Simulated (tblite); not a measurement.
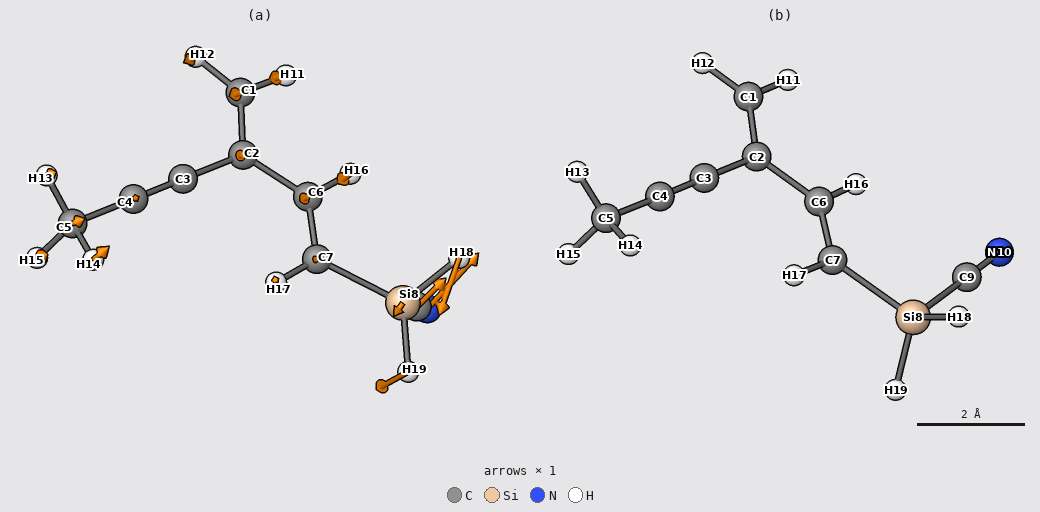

The structure of C₈H₉NSi before (left) and after (right) a relaxation, at one scale. The orange arrows give the displacements, at their true length.

A ball-and-stick model, seen at a tilt.

All numbers below come from GFN2-xTB geometry optimisation, gas phase in tblite. 

**Describe what moved and what it gained.**

The atom that moves furthest after the best rigid fit is N10 (1.63 Å). Largest moves by element: N 1.63 Å, H 1.33 Å, C 0.91 Å, Si 0.33 Å. Near-neighbour distances that change, for instance: Si8–C9 1.812 → 1.869 Å, C5–H14 1.124 → 1.090 Å, C4–C5 1.475 → 1.445 Å, C7–Si8 1.846 → 1.872 Å. Among the angles between lasting bonds that change: C6–C7–Si8 115.8° → 124.8°, C9–Si8–H19 113.4° → 106.5°, H18–Si8–H19 106.3° → 112.1°. Groups turn about C7–Si8 by about 55°. After 166 geometry steps the energy has fallen by 35.3 kJ/mol.

Timing: the GFN2-xTB geometry optimisation behind this (19 atoms in its input) took 2.5 s (wall time) on one thread of Arm Neoverse N1, with a peak memory of 0.18 GiB. The host was shared, so the time is rough.
